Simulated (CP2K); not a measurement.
# C2H7NOSi (SMILES O[SiH]1CCN1): GFN2-xTB

What is the energy difference between two shapes of C2H7NOSi at GFN2-xTB? 

The results are computed with CP2K 2026.2.

3 further runs of the same task are left out: 2 that didn't finish, 1 set aside as unsound or not needed.

## 1. Starting point

The species is C2H7NOSi (12 atoms), meant as a singlet with charge 0. SMILES: `O[SiH]1CCN1`. Geometry: a rough force-field guess. This is one conformer, not always the lowest.

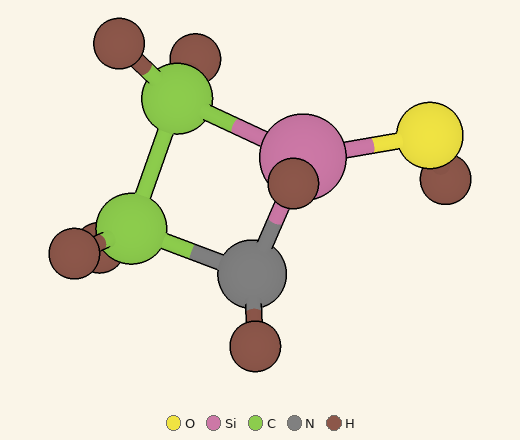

Viewed from a chosen angle; oxygen yellow, silicon pink, carbon green, nitrogen grey, hydrogen brown.

## 2. Energy and forces at GFN2-xTB

job.inp

```
&GLOBAL
  PROJECT job
  RUN_TYPE ENERGY_FORCE
  PRINT_LEVEL MEDIUM
&END GLOBAL

&FORCE_EVAL
  METHOD QS
  &DFT
    CHARGE 0
    MULTIPLICITY 1
    &QS
      METHOD XTB
      EPS_DEFAULT 1.0E-10
      &XTB
        GFN_TYPE TBLITE
        &TBLITE
          METHOD GFN2
        &END TBLITE
        CHECK_ATOMIC_CHARGES F
      &END XTB
    &END QS
    &POISSON
      PERIODIC NONE
      POISSON_SOLVER ANALYTIC
    &END POISSON
    &SCF
      SCF_GUESS ATOMIC
      EPS_SCF 1.0E-06
      MAX_SCF 150
      ADDED_MOS 8
      &DIAGONALIZATION
        ALGORITHM STANDARD
      &END DIAGONALIZATION
      &MIXING
        METHOD DIRECT_P_MIXING
        ALPHA 0.4
      &END MIXING
      &SMEAR ON
        METHOD FERMI_DIRAC
        ELECTRONIC_TEMPERATURE [K] 300
      &END SMEAR
    &END SCF
    &PRINT
      &MOMENTS
        PERIODIC F
        REFERENCE COM
        MAX_MOMENT 1
      &END MOMENTS
      &MO ON
        ENERGIES T
        OCCUPATION_NUMBERS T
        NDIGITS 6
        &EACH
          QS_SCF 0
        &END EACH
        ADD_LAST NUMERIC
      &END MO
      &HIRSHFELD OFF
      &END HIRSHFELD
    &END PRINT
  &END DFT
  &SUBSYS
    &CELL
      ABC [angstrom] 14 13.8 14.1
      PERIODIC NONE
    &END CELL
    &COORD
      O      5.669350     6.918550     8.803600
      Si     7.143350     6.837550     8.203300
      C      7.447150     5.743950     6.725300
      C      7.988250     7.057350     5.999600
      N      7.152450     7.927450     6.889800
      H      4.997550     7.382850     8.165700
      H      8.268050     7.215950     9.124400
      H      6.622750     5.286050     6.318000
      H      8.271550     5.009250     6.884400
      H      9.002450     7.227450     6.038400
      H      7.586450     7.098750     4.975600
      H      7.668750     8.790750     7.181400
    &END COORD
  &END SUBSYS
  &PRINT
    &FORCES ON
    &END FORCES
  &END PRINT
&END FORCE_EVAL
```

Run with:

```console
OMP_NUM_THREADS=1 cp2k.psmp -i job.inp -o job.out
```

Output:

```text
CP2K| version string:                                       CP2K version 2026.2
[...]
 GLOBAL| Method name                                                        CP2K
[...]
 GLOBAL| Run type                                                   ENERGY_FORCE
[...]
                             - Atoms:                                         12
[...]
                             - Spherical basis functions:                     32
[...]
 Number of electrons:                                                         30
[...]
  *** SCF run converged in    18 steps ***
[...]
  Fermi energy:                                                -0.22126040810570
[...]
 TB_DIPOLE| Moment [Debye]         -0.43748645       0.15560407       0.51130915
 TB_DIPOLE| Derivative [a.u.]       0.00000000       0.00000000       0.00000000
[...]
 ENERGY| Total FORCE_EVAL ( QS ) energy [hartree]            -16.571081288041807
 FORCES| Atomic forces [hartree/bohr]
 FORCES|   Atom     x               y               z               |f|
 FORCES|      1 -5.31582615E-02  2.05351173E-02 -1.40824573E-02   5.87010001E-02
 FORCES|      2  1.17358783E-02  6.51989482E-04  2.09835725E-02   2.40513252E-02
 FORCES|      3  8.11848517E-02  3.62720483E-03  1.11919509E-02   8.20328990E-02
 FORCES|      4 -8.66127295E-02 -2.73190198E-02  5.99352509E-03   9.10165704E-02
 FORCES|      5  4.40435923E-02  4.85896268E-02 -1.06569909E-02   6.64406600E-02
 FORCES|      6  3.17616566E-02 -2.26749273E-02  3.32120763E-02   5.12444843E-02
 FORCES|      7 -1.31446298E-02 -1.19785897E-02 -1.74065332E-03   1.78689054E-02
 FORCES|      8 -2.94194703E-02 -1.46825455E-02 -2.19853815E-02   3.95529945E-02
 FORCES|      9 -1.27081058E-02  4.40655796E-03 -8.30948908E-03   1.58101649E-02
 FORCES|     10  3.73871978E-02  2.54267968E-03  3.88022545E-03   3.76739158E-02
 FORCES|     11  6.88101556E-03  4.41526221E-03  2.90287728E-03   8.67580613E-03
 FORCES|     12 -1.79509953E-02 -8.11335601E-03 -2.13892554E-02   2.90786008E-02
 FORCES| Sum    -2.18575158E-16  9.02056208E-17 -1.38777878E-17
[...]
```

It took 0.31 s on 1 thread of Arm Neoverse V1, shared host.

## 3. The distorted shape

mol.inp

```
&GLOBAL
  PROJECT mol
  RUN_TYPE ENERGY_FORCE
  PRINT_LEVEL MEDIUM
&END GLOBAL

&FORCE_EVAL
  METHOD Quickstep
  &DFT
    CHARGE 0
    MULTIPLICITY 1
    &QS
      METHOD XTB
      EPS_DEFAULT 1.0E-10
      &XTB
        GFN_TYPE TBLITE
        &TBLITE
          METHOD GFN2
        &END TBLITE
        CHECK_ATOMIC_CHARGES F
      &END XTB
    &END QS
    &POISSON
      PERIODIC NONE
      POISSON_SOLVER ANALYTIC
    &END POISSON
    &SCF
      SCF_GUESS ATOMIC
      EPS_SCF 1.0E-06
      MAX_SCF 150
      ADDED_MOS 8
      &DIAGONALIZATION
        ALGORITHM STANDARD
      &END DIAGONALIZATION
      &MIXING
        METHOD DIRECT_P_MIXING
        ALPHA 0.4
      &END MIXING
      &SMEAR ON
        METHOD FERMI_DIRAC
        ELECTRONIC_TEMPERATURE [K] 300
      &END SMEAR
    &END SCF
    # extra output
    &PRINT
      &MOMENTS
        PERIODIC F
        REFERENCE COM
        MAX_MOMENT 1
      &END MOMENTS
      &MO ON
        ENERGIES T
        OCCUPATION_NUMBERS T
        NDIGITS 6
        &EACH
          QS_SCF 0
        &END EACH
        ADD_LAST NUMERIC
      &END MO
      &HIRSHFELD OFF
      &END HIRSHFELD
    &END PRINT
  &END DFT
  &SUBSYS
    # box in angstrom
    &CELL
      ABC [angstrom] 14 13.8 14.1
      PERIODIC NONE
    &END CELL
    &COORD
      O      5.590420     6.889330     8.798016
      Si     7.033878     6.836868     8.134258
      C      7.377123     5.779272     6.693005
      C      7.999391     7.066038     5.966420
      N      7.110864     7.945896     6.896639
      H      5.001336     7.356186     8.233969
      H      8.255019     7.230262     9.104033
      H      6.623900     5.283122     6.287423
      H      8.223309     4.982349     6.891618
      H      8.998664     7.226529     6.007345
      H      7.479490     7.155834     4.995967
      H      7.665666     8.817652     7.223956
    &END COORD
  &END SUBSYS
  &PRINT
    &FORCES ON
    &END FORCES
  &END PRINT
&END FORCE_EVAL
```

Run with:

```console
OMP_NUM_THREADS=1 cp2k.psmp -i mol.inp > mol.out 2>&1
```

Output:

```text
CP2K| version string:                                       CP2K version 2026.2
[...]
 GLOBAL| Method name                                                        CP2K
[...]
 GLOBAL| Run type                                                   ENERGY_FORCE
[...]
                             - Atoms:                                         12
[...]
                             - Spherical basis functions:                     32
[...]
 Number of electrons:                                                         30
[...]
  *** SCF run converged in    18 steps ***
[...]
  Fermi energy:                                                -0.21733084438327
[...]
 TB_DIPOLE| Moment [Debye]         -0.42896915       0.18751821      -0.06381176
 TB_DIPOLE| Derivative [a.u.]       0.00000000       0.00000000       0.00000000
[...]
 ENERGY| Total FORCE_EVAL ( QS ) energy [hartree]            -16.544264243223626
 FORCES| Atomic forces [hartree/bohr]
 FORCES|   Atom     x               y               z               |f|
 FORCES|      1 -1.03632630E-02 -8.42116407E-03  2.18861000E-02   2.56381473E-02
 FORCES|      2  3.14316405E-02 -4.84800257E-03  6.89612871E-02   7.59414924E-02
 FORCES|      3  1.33279320E-01 -1.34757748E-02  1.62730472E-02   1.34943639E-01
 FORCES|      4 -1.30975415E-01 -1.95685323E-02  1.84806153E-02   1.33712453E-01
 FORCES|      5  6.99555164E-02  7.87709227E-02 -3.59627903E-02   1.11319157E-01
 FORCES|      6 -1.74375277E-02  8.77632574E-03 -5.08558347E-03   2.01731114E-02
 FORCES|      7 -2.61834054E-02 -1.70602521E-02 -1.07586307E-02   3.30510371E-02
 FORCES|      8 -5.83956662E-02 -3.17811501E-02 -4.23163376E-02   7.88084244E-02
 FORCES|      9 -2.68747428E-02  2.28900770E-02 -9.76280243E-03   3.66267626E-02
 FORCES|     10  4.63058583E-02  4.93693208E-03  2.82757324E-03   4.66540565E-02
 FORCES|     11  1.88183563E-02  2.33522755E-03  1.02883888E-03   1.89905853E-02
 FORCES|     12 -2.95606717E-02 -2.25546091E-02 -2.55713172E-02   4.51268874E-02
 FORCES| Sum    -1.38777878E-17 -1.83880688E-16 -9.36750677E-17
[...]
```

It took 0.31 s on 1 thread of Arm Neoverse V1, shared host.

## 4. What came out

At GFN2-xTB:

| quantity | value |
| --- | --- |
| first shape: total energy | -16.57108 Eh |
| first shape: dipole moment (from atomic charges alone) | 0.69 D |
| first shape: HOMO energy | -9.86 eV |
| first shape: LUMO energy | -5.12 eV |
| first shape: HOMO–LUMO gap | 4.74 eV |
| first shape: largest force on an atom | 4.680 eV/Å |
| distorted shape: total energy | -16.54426 Eh |
| distorted shape: dipole moment (from atomic charges alone) | 0.47 D |
| distorted shape: HOMO energy | -10.01 eV |
| distorted shape: LUMO energy | -5.02 eV |
| distorted shape: HOMO–LUMO gap | 4.99 eV |
| distorted shape: largest force on an atom | 6.939 eV/Å |
| energy change with the atoms displaced | 0.730 eV |

What this shows: With the atoms displaced the energy rises by 0.73 eV (16.8 kcal/mol). The first shape isn't relaxed at this level, so the change isn't measured from a minimum. The largest force (first shape) is 4.68 eV/Å: the shape isn't a stationary point for this species at this level. The dipole (first shape) comes from point charges on the atoms alone, without atomic dipoles, so it is partial. The dipole (distorted shape) comes from point charges on the atoms alone, without atomic dipoles, so it is partial.
